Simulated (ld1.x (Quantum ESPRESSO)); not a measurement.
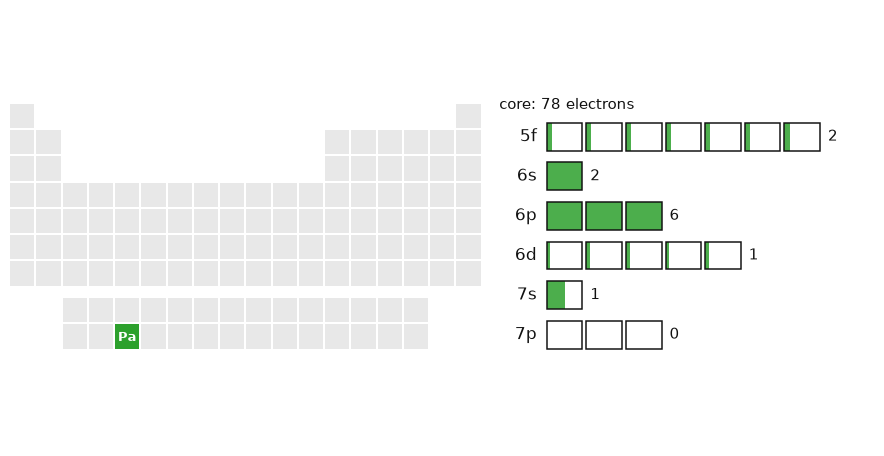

*Left, the place of protactinium in the periodic table; right, the valence shells of the reference configuration: a box for each of the 2l + 1 orbitals, shaded by the share of the shell that is filled, with the electron count at the right.*

# Run report: Pa, pseudopotential generation (part 1 of 2)

System: protactinium (Pa, Z = 91), core [Xe] 4f14 5d10, reference valence 5f2 6s2 6p6 6d1 7s1 7p0 (an ion of charge +1), valence charge 13.
Method: TM semilocal potential, PBE, scalar-relativistic, made with ld1.x (Quantum ESPRESSO) 7.5.

## The program's output
```
     Program LD1 v.7.5
     --------------------------- All-electron run ----------------------------

     Pa
     scalar relativistic calculation

     atomic number is 91.00
     dft =PBE   lsd =0 sic =0 latt =0  beta=0.20 tr2=1.0E-14
     Exchange-correlation= PBE
                           (   1   4   3   4   0   0   0)
     mesh =1291 r(mesh) = 100.90107 a.u. xmin = -7.00 dx = 0.01250
     1 Ry =  13.60569312 eV, c = 137.03599908

     n l     nl                  e(Ry)          e(Ha)          e(eV)
     1 0     1S 1( 2.00)     -8309.8072     -4154.9036   -113060.6872
     2 0     2S 1( 2.00)     -1547.5458      -773.7729    -21055.4333
     2 1     2P 1( 6.00)     -1289.6530      -644.8265    -17546.6229
     3 0     3S 1( 2.00)      -389.5301      -194.7651     -5299.8274
     3 1     3P 1( 6.00)      -317.7755      -158.8877     -4323.5555
     4 0     4S 1( 2.00)       -98.8362       -49.4181     -1344.7353
     4 1     4P 1( 6.00)       -75.3997       -37.6999     -1025.8657
     3 2     3D 1(10.00)      -254.6910      -127.3455     -3465.2470
     5 0     5S 1( 2.00)       -22.0929       -11.0464      -300.5886
     5 1     5P 1( 6.00)       -14.9097        -7.4549      -202.8572
     4 2     4D 1(10.00)       -51.5203       -25.7601      -700.9691
     6 0     6S 1( 2.00)        -3.7953        -1.8976       -51.6372
     5 2     5D 1(10.00)        -7.2798        -3.6399       -99.0470
     4 3     4F 1(14.00)       -26.0787       -13.0393      -354.8186
     6 1     6P 1( 6.00)        -2.0843        -1.0421       -28.3578
     5 3     5F 1( 2.00)        -0.6070        -0.3035        -8.2589
     6 2     6D 1( 1.00)        -0.5743        -0.2871        -7.8131
     7 0     7S 1( 1.00)        -0.6705        -0.3352        -9.1222
     7 1     7P 1( 0.00)        -0.3889        -0.1945        -5.2919

     final scf error:  4.8E-15 reached in  27 iterations

     Etot =  -54411.348346 Ry,  -27205.674173 Ha, -740304.108003 eV

     Ekin =   63786.447886 Ry,   31893.223943 Ha,  867858.835346 eV
     Encl = -137525.510325 Ry,  -68762.755163 Ha,-1871129.890069 eV
     Eh   =   20252.777991 Ry,   10126.388995 Ha,  275553.082231 eV
     Exc  =    -925.063898 Ry,    -462.531949 Ha,  -12586.135512 eV

     normalization and overlap integrals

     s(1S/1S) =  1.000000  <r> =   0.0139  <r2> =    0.0003  r(max) =   0.0082
     s(2S/2S) =  1.000000  <r> =   0.0582  <r2> =    0.0040  r(max) =   0.0492
     s(2P/2P) =  1.000000  <r> =   0.0541  <r2> =    0.0036  r(max) =   0.0419
     s(3S/3S) =  1.000000  <r> =   0.1502  <r2> =    0.0258  r(max) =   0.1390
     s(3P/3P) =  1.000000  <r> =   0.1543  <r2> =    0.0276  r(max) =   0.1407
     s(4S/4S) =  1.000000  <r> =   0.3258  <r2> =    0.1197  r(max) =   0.3093
     s(4P/4P) =  1.000000  <r> =   0.3506  <r2> =    0.1395  r(max) =   0.3293
     s(3D/3D) =  1.000000  <r> =   0.1403  <r2> =    0.0230  r(max) =   0.1152
     s(5S/5S) =  1.000000  <r> =   0.6819  <r2> =    0.5194  r(max) =   0.6467
     s(5P/5P) =  1.000000  <r> =   0.7680  <r2> =    0.6617  r(max) =   0.7147
     s(4D/4D) =  1.000000  <r> =   0.3642  <r2> =    0.1526  r(max) =   0.3334
     s(6S/6S) =  1.000000  <r> =   1.5092  <r2> =    2.5432  r(max) =   1.3863
     s(5D/5D) =  1.000000  <r> =   0.9067  <r2> =    0.9338  r(max) =   0.8201
     s(4F/4F) =  1.000000  <r> =   0.3622  <r2> =    0.1539  r(max) =   0.2906
     s(6P/6P) =  1.000000  <r> =   1.8590  <r2> =    3.8859  r(max) =   1.6514
     s(5F/5F) =  1.000000  <r> =   1.5765  <r2> =    3.1323  r(max) =   1.1070
     s(6D/6D) =  1.000000  <r> =   3.0138  <r2> =   10.5558  r(max) =   2.4028
     s(7S/7S) =  1.000000  <r> =   3.8308  <r2> =   16.4186  r(max) =   3.4098
     s(7P/7P) =  1.000000  <r> =   5.1133  <r2> =   29.2608  r(max) =   4.4890

     ------------------------ End of All-electron run ------------------------

     --------------------- Generating NC pseudopotential ---------------------

      Generating local pot.: lloc=1, matching radius rcloc =   2.2000

      Computing core charge for nlcc:

       r > 1.19 : true rho core
      Core charge pseudized with two Bessel functions
      Integrated core pseudo-charge :  27.21

      Wfc   6S  rcut= 2.495  Using Troullier-Martins method

      Wfc   6D  rcut= 2.972  Using Troullier-Martins method

      Wfc   5F  rcut= 1.802  Using Troullier-Martins method

     ------------------- End of pseudopotential generation -------------------

     --------------------------- All-electron run ----------------------------

     Pa
     scalar relativistic calculation

     atomic number is 91.00
     dft =PBE   lsd =0 sic =0 latt =0  beta=0.20 tr2=1.0E-14
     Exchange-correlation= PBE
                           (   1   4   3   4   0   0   0)
     mesh =1291 r(mesh) = 100.90107 a.u. xmin = -7.00 dx = 0.01250
     1 Ry =  13.60569312 eV, c = 137.03599908

     n l     nl                  e(Ry)          e(Ha)          e(eV)
     1 0     1S 1( 2.00)     -8309.8072     -4154.9036   -113060.6872
     2 0     2S 1( 2.00)     -1547.5458      -773.7729    -21055.4333
     2 1     2P 1( 6.00)     -1289.6530      -644.8265    -17546.6229
     3 0     3S 1( 2.00)      -389.5301      -194.7651     -5299.8274
     3 1     3P 1( 6.00)      -317.7755      -158.8877     -4323.5555
     4 0     4S 1( 2.00)       -98.8362       -49.4181     -1344.7353
     4 1     4P 1( 6.00)       -75.3997       -37.6999     -1025.8657
     3 2     3D 1(10.00)      -254.6910      -127.3455     -3465.2470
     5 0     5S 1( 2.00)       -22.0929       -11.0464      -300.5886
     5 1     5P 1( 6.00)       -14.9097        -7.4549      -202.8572
     4 2     4D 1(10.00)       -51.5203       -25.7601      -700.9691
     6 0     6S 1( 2.00)        -3.7953        -1.8976       -51.6372
     5 2     5D 1(10.00)        -7.2798        -3.6399       -99.0470
     4 3     4F 1(14.00)       -26.0787       -13.0393      -354.8186
     6 1     6P 1( 6.00)        -2.0843        -1.0421       -28.3578
     5 3     5F 1( 2.00)        -0.6070        -0.3035        -8.2589
     6 2     6D 1( 1.00)        -0.5743        -0.2871        -7.8131
     7 0     7S 1( 1.00)        -0.6705        -0.3352        -9.1222
     7 1     7P 1( 0.00)        -0.3889        -0.1945        -5.2919

     final scf error:  4.8E-15 reached in  27 iterations

     Etot =  -54411.348346 Ry,  -27205.674173 Ha, -740304.108003 eV

     Ekin =   63786.447886 Ry,   31893.223943 Ha,  867858.835346 eV
     Encl = -137525.510325 Ry,  -68762.755163 Ha,-1871129.890069 eV
     Eh   =   20252.777991 Ry,   10126.388995 Ha,  275553.082231 eV
     Exc  =    -925.063898 Ry,    -462.531949 Ha,  -12586.135512 eV

     normalization and overlap integrals

     s(1S/1S) =  1.000000  <r> =   0.0139  <r2> =    0.0003  r(max) =   0.0082
     s(2S/2S) =  1.000000  <r> =   0.0582  <r2> =    0.0040  r(max) =   0.0492
     s(2P/2P) =  1.000000  <r> =   0.0541  <r2> =    0.0036  r(max) =   0.0419
     s(3S/3S) =  1.000000  <r> =   0.1502  <r2> =    0.0258  r(max) =   0.1390
     s(3P/3P) =  1.000000  <r> =   0.1543  <r2> =    0.0276  r(max) =   0.1407
     s(4S/4S) =  1.000000  <r> =   0.3258  <r2> =    0.1197  r(max) =   0.3093
     s(4P/4P) =  1.000000  <r> =   0.3506  <r2> =    0.1395  r(max) =   0.3293
     s(3D/3D) =  1.000000  <r> =   0.1403  <r2> =    0.0230  r(max) =   0.1152
     s(5S/5S) =  1.000000  <r> =   0.6819  <r2> =    0.5194  r(max) =   0.6467
     s(5P/5P) =  1.000000  <r> =   0.7680  <r2> =    0.6617  r(max) =   0.7147
     s(4D/4D) =  1.000000  <r> =   0.3642  <r2> =    0.1526  r(max) =   0.3334
     s(6S/6S) =  1.000000  <r> =   1.5092  <r2> =    2.5432  r(max) =   1.3863
     s(5D/5D) =  1.000000  <r> =   0.9067  <r2> =    0.9338  r(max) =   0.8201
     s(4F/4F) =  1.000000  <r> =   0.3622  <r2> =    0.1539  r(max) =   0.2906
     s(6P/6P) =  1.000000  <r> =   1.8590  <r2> =    3.8859  r(max) =   1.6514
     s(5F/5F) =  1.000000  <r> =   1.5765  <r2> =    3.1323  r(max) =   1.1070
     s(6D/6D) =  1.000000  <r> =   3.0138  <r2> =   10.5558  r(max) =   2.4028
     s(7S/7S) =  1.000000  <r> =   3.8308  <r2> =   16.4186  r(max) =   3.4098
     s(7P/7P) =  1.000000  <r> =   5.1133  <r2> =   29.2608  r(max) =   4.4890

     ------------------------ End of All-electron run ------------------------

     Computing logarithmic derivative in   3.18327

       Warning: n=3, l=1 expected 1 nodes, found 0
       Setting wfc to zero for this iteration
       (This warning will only be printed once per wavefunction)

     Computing logarithmic derivative in   3.18327
     Computing the partial wave expansion
     R is outside the sphere for l=    0 j= 0.00
       no projector for channel:   1
     R is outside the sphere for l=    2 j= 0.00
     R is outside the sphere for l=    3 j= 0.00

     ---------------------- Testing the pseudopotential ----------------------

     Pa
     scalar relativistic calculation

     atomic number is 91.00   valence charge is 13.00
     dft =PBE   lsd =0 sic =0 latt =0  beta=0.20 tr2=1.0E-14
     mesh =1291 r(mesh) = 100.90107 xmin = -7.00 dx = 0.01250

     n l     nl             e AE (Ry)        e PS (Ry)    De AE-PS (Ry)
     4 3     5F   1( 2.00)       -0.60702       -0.36859       -0.23843  !
     1 0     6S   1( 2.00)       -3.79527       -3.54794       -0.24732  !
     2 1     6P   1( 6.00)       -2.08426       -1.85143       -0.23283  !
     3 2     6D   1( 1.00)       -0.57425       -0.39777       -0.17648  !
     2 0     7S   1( 1.00)       -0.67047       -0.66411       -0.00636  !
     3 1     7P   1( 0.00)       -0.38894       -0.38894        0.00000

     eps = 9.6E-15  iter = 15

     Etot =  -54411.348346 Ry,  -27205.674173 Ha, -740304.108003 eV
     Etotps =  -155.671248 Ry,     -77.835624 Ha,   -2118.015223 eV

     Ekin =      32.301554 Ry,      16.150777 Ha,     439.485037 eV
     Encl =    -154.133782 Ry,     -77.066891 Ha,   -2097.096936 eV
     Ehrt =      66.155683 Ry,      33.077841 Ha,     900.093918 eV
     Ecxc =     -86.092950 Ry,     -43.046475 Ha,   -1171.354262 eV
     (Ecc =     -71.534610 Ry,     -35.767305 Ha,    -973.277953 eV)
     Epseu=     -13.901753 Ry,      -6.950876 Ha,    -189.142980 eV

     ---------------------- End of pseudopotential test ----------------------
```

## Output of the test run (extracts)
```
     ---------------------- Testing the pseudopotential ----------------------

     Pa
     scalar relativistic calculation

     atomic number is 91.00   valence charge is 13.00
     dft =PBE   lsd =0 sic =0 latt =0  beta=0.20 tr2=1.0E-14
     mesh =1291 r(mesh) = 100.90107 xmin = -7.00 dx = 0.01250

     n l     nl             e AE (Ry)        e PS (Ry)    De AE-PS (Ry)
     4 3     5F   1( 2.00)       -0.60702       -0.36859       -0.23843  !
     1 0     6S   1( 2.00)       -3.79527       -3.54794       -0.24732  !
     2 1     6P   1( 6.00)       -2.08426       -1.85143       -0.23283  !
     3 2     6D   1( 1.00)       -0.57425       -0.39777       -0.17648  !
     2 0     7S   1( 1.00)       -0.67047       -0.66411       -0.00636  !
     3 1     7P   1( 0.00)       -0.38894       -0.38894        0.00000

     eps = 1.8E-15  iter = 15

     Etot =  -54411.348346 Ry,  -27205.674173 Ha, -740304.108003 eV
     Etotps =  -155.671244 Ry,     -77.835622 Ha,   -2118.015177 eV

     Ekin =      32.155742 Ry,      16.077871 Ha,     437.501154 eV
     Encl =    -154.133781 Ry,     -77.066890 Ha,   -2097.096923 eV
     Ehrt =      66.155682 Ry,      33.077841 Ha,     900.093911 eV
     Ecxc =     -86.092950 Ry,     -43.046475 Ha,   -1171.354262 eV
     (Ecc =     -71.534610 Ry,     -35.767305 Ha,    -973.277953 eV)
     Epseu=     -13.755937 Ry,      -6.877968 Ha,    -187.159057 eV

     ---------------------- End of pseudopotential test ----------------------

     ---------------------- Testing the pseudopotential ----------------------

     Pa
     scalar relativistic calculation

     atomic number is 91.00   valence charge is 13.00
     dft =PBE   lsd =0 sic =0 latt =0  beta=0.20 tr2=1.0E-14
     mesh =1291 r(mesh) = 100.90107 xmin = -7.00 dx = 0.01250

     n l     nl             e AE (Ry)        e PS (Ry)    De AE-PS (Ry)
     4 3     5F   1( 2.00)       -0.17264       -0.00000       -0.17264  !
     1 0     6S   1( 2.00)       -3.35697       -3.08656       -0.27041  !
     2 1     6P   1( 6.00)       -1.64627       -1.40061       -0.24566  !
     3 2     6D   1( 1.00)       -0.17386       -0.00666       -0.16719  !
     2 0     7S   1( 2.00)       -0.30586       -0.26892       -0.03695  !
     3 1     7P   1( 0.00)       -0.08557       -0.08557        0.00000

     eps = 3.2E-04  iter =201

     Etot =  -54411.832581 Ry,  -27205.916291 Ha, -740310.696359 eV
     Etotps =  -156.472474 Ry,     -78.236237 Ha,   -2128.916459 eV
     dEtot_ae =      -0.484235 Ry
     dEtot_ps =      -0.801229 Ry,   Delta E=       0.316994 Ry

     Ekin =      31.215557 Ry,      15.607779 Ha,     424.709289 eV
     Encl =    -159.941990 Ry,     -79.970995 Ha,   -2176.121633 eV
     Ehrt =      71.914193 Ry,      35.957097 Ha,     978.442446 eV
     Ecxc =     -86.530823 Ry,     -43.265412 Ha,   -1177.311827 eV
     (Ecc =     -71.534610 Ry,     -35.767305 Ha,    -973.277953 eV)
     Epseu=     -13.129411 Ry,      -6.564705 Ha,    -178.634735 eV

     ---------------------- End of pseudopotential test ----------------------

     ---------------------- Testing the pseudopotential ----------------------

     Pa
     scalar relativistic calculation

     atomic number is 91.00   valence charge is 13.00
     dft =PBE   lsd =0 sic =0 latt =0  beta=0.20 tr2=1.0E-14
     mesh =1291 r(mesh) = 100.90107 xmin = -7.00 dx = 0.01250

     n l     nl             e AE (Ry)        e PS (Ry)    De AE-PS (Ry)
     4 3     5F   1( 2.00)       -1.10799       -0.92887       -0.17912  !
     1 0     6S   1( 2.00)       -4.30228       -4.11936       -0.18292  !
     2 1     6P   1( 6.00)       -2.58686       -2.40158       -0.18528  !
     3 2     6D   1( 1.00)       -1.02887       -0.87586       -0.15301  !
     2 0     7S   1( 0.00)       -1.07505       -1.13880        0.06375  !
     3 1     7P   1( 0.00)       -0.73429       -0.73429        0.00000

     eps = 2.7E-15  iter = 20

     Etot =  -54410.479230 Ry,  -27205.239615 Ha, -740292.283081 eV
     Etotps =  -154.775441 Ry,     -77.387720 Ha,   -2105.827149 eV
     dEtot_ae =       0.869116 Ry
     dEtot_ps =       0.895804 Ry,   Delta E=      -0.026688 Ry

     Ekin =      32.700210 Ry,      16.350105 Ha,     444.909027 eV
     Encl =    -147.350003 Ry,     -73.675002 Ha,   -2004.798927 eV
     Ehrt =      59.805209 Ry,      29.902604 Ha,     813.691319 eV
     Ecxc =     -85.523063 Ry,     -42.761531 Ha,   -1163.600545 eV
     (Ecc =     -71.534610 Ry,     -35.767305 Ha,    -973.277953 eV)
     Epseu=     -14.407794 Ry,      -7.203897 Ha,    -196.028023 eV

     ---------------------- End of pseudopotential test ----------------------

     ---------------------- Testing the pseudopotential ----------------------

     Pa
     scalar relativistic calculation

     atomic number is 91.00   valence charge is 13.00
     dft =PBE   lsd =0 sic =0 latt =0  beta=0.20 tr2=1.0E-14
     mesh =1291 r(mesh) = 100.90107 xmin = -7.00 dx = 0.01250

     n l     nl             e AE (Ry)        e PS (Ry)    De AE-PS (Ry)
     4 3     5F   1( 2.00)       -1.78363       -1.58059       -0.20304  !
     1 0     6S   1( 2.00)       -4.99001       -4.78233       -0.20767  !
     2 1     6P   1( 6.00)       -3.25287       -3.04975       -0.20311  !
     3 2     6D   1( 0.00)       -1.61067       -1.44156       -0.16911  !
     2 0     7S   1( 0.00)       -1.57433       -1.68327        0.10895  !
     3 1     7P   1( 0.00)       -1.15509       -1.15509        0.00000

     eps = 4.8E-15  iter = 23

     Etot =  -54409.164568 Ry,  -27204.582284 Ha, -740274.396186 eV
     Etotps =  -153.622380 Ry,     -76.811190 Ha,   -2090.138964 eV
     dEtot_ae =       2.183778 Ry
     dEtot_ps =       2.048864 Ry,   Delta E=       0.134914 Ry

     Ekin =      32.192233 Ry,      16.096116 Ha,     437.997638 eV
     Encl =    -138.613833 Ry,     -69.306916 Ha,   -1885.937271 eV
     Ehrt =      52.856927 Ry,      26.428463 Ha,     719.155127 eV
     Ecxc =     -85.006222 Ry,     -42.503111 Ha,   -1156.568572 eV
     (Ecc =     -71.534610 Ry,     -35.767305 Ha,    -973.277953 eV)
     Epseu=     -15.051485 Ry,      -7.525742 Ha,    -204.785885 eV

     ---------------------- End of pseudopotential test ----------------------

     ---------------------- Testing the pseudopotential ----------------------

     Pa
     scalar relativistic calculation

     atomic number is 91.00   valence charge is 13.00
     dft =PBE   lsd =0 sic =0 latt =0  beta=0.20 tr2=1.0E-14
     mesh =1291 r(mesh) = 100.90107 xmin = -7.00 dx = 0.01250

     n l     nl             e AE (Ry)        e PS (Ry)    De AE-PS (Ry)
     4 3     5F   1( 3.00)       -0.01732       -0.00000       -0.01732  !
     1 0     6S   1( 2.00)       -3.19637       -2.76032       -0.43605  !
     2 1     6P   1( 6.00)       -1.52484       -1.15870       -0.36615  !
     3 2     6D   1( 0.00)       -0.12985       -0.03895       -0.09089  !
     2 0     7S   1( 2.00)       -0.28226       -0.17293       -0.10933  !
     3 1     7P   1( 0.00)       -0.08049       -0.08049        0.00000

     eps = 1.7E-05  iter =201

     Etot =  -54411.773926 Ry,  -27205.886963 Ha, -740309.898309 eV
     Etotps =  -157.097649 Ry,     -78.548824 Ha,   -2137.422397 eV
     dEtot_ae =      -0.425580 Ry
     dEtot_ps =      -1.426404 Ry,   Delta E=       1.000825 Ry

     Ekin =      38.610990 Ry,      19.305495 Ha,     525.329282 eV
     Encl =    -163.609973 Ry,     -81.804986 Ha,   -2226.027082 eV
     Ehrt =      74.902231 Ry,      37.451115 Ha,    1019.096765 eV
     Ecxc =     -87.165252 Ry,     -43.582626 Ha,   -1185.943665 eV
     (Ecc =     -71.534610 Ry,     -35.767305 Ha,    -973.277953 eV)
     Epseu=     -19.835645 Ry,      -9.917822 Ha,    -269.877697 eV

     ---------------------- End of pseudopotential test ----------------------

     ---------------------- Testing the pseudopotential ----------------------

     Pa
     scalar relativistic calculation

     atomic number is 91.00   valence charge is 13.00
     dft =PBE   lsd =0 sic =0 latt =0  beta=0.20 tr2=1.0E-14
     mesh =1291 r(mesh) = 100.90107 xmin = -7.00 dx = 0.01250

     n l     nl             e AE (Ry)        e PS (Ry)    De AE-PS (Ry)
     4 3     5F   1( 1.00)       -0.37693       -0.08364       -0.29329  !
     1 0     6S   1( 2.00)       -3.55226       -3.26512       -0.28714  !
     2 1     6P   1( 6.00)       -1.79187       -1.52228       -0.26959  !
     3 2     6D   1( 2.00)       -0.22881       -0.03606       -0.19275  !
     2 0     7S   1( 2.00)       -0.33113       -0.31380       -0.01733  !
     3 1     7P   1( 0.00)       -0.09066       -0.09066        0.00000

     eps = 6.5E-15  iter = 26

     Etot =  -54411.757695 Ry,  -27205.878847 Ha, -740309.677477 eV
     Etotps =  -156.149821 Ry,     -78.074910 Ha,   -2124.526544 eV
     dEtot_ae =      -0.409349 Ry
     dEtot_ps =      -0.478577 Ry,   Delta E=       0.069228 Ry

     Ekin =      25.497116 Ry,      12.748558 Ha,     346.905939 eV
     Encl =    -157.793667 Ry,     -78.896834 Ha,   -2146.892212 eV
     Ehrt =      70.240719 Ry,      35.120360 Ha,     955.673668 eV
     Ecxc =     -86.108364 Ry,     -43.054182 Ha,   -1171.563972 eV
     (Ecc =     -71.534610 Ry,     -35.767305 Ha,    -973.277953 eV)
     Epseu=      -7.985625 Ry,      -3.992813 Ha,    -108.649967 eV

     ---------------------- End of pseudopotential test ----------------------
```

(Continued in part 2.) Outcome of the run: generated; the pseudo-atom misses its reference levels by up to 3.36 eV (6s); ld1.x warns of wrong node counts.

Cost: the run behind this took 4.5 s of wall time on one thread (processor not recorded).
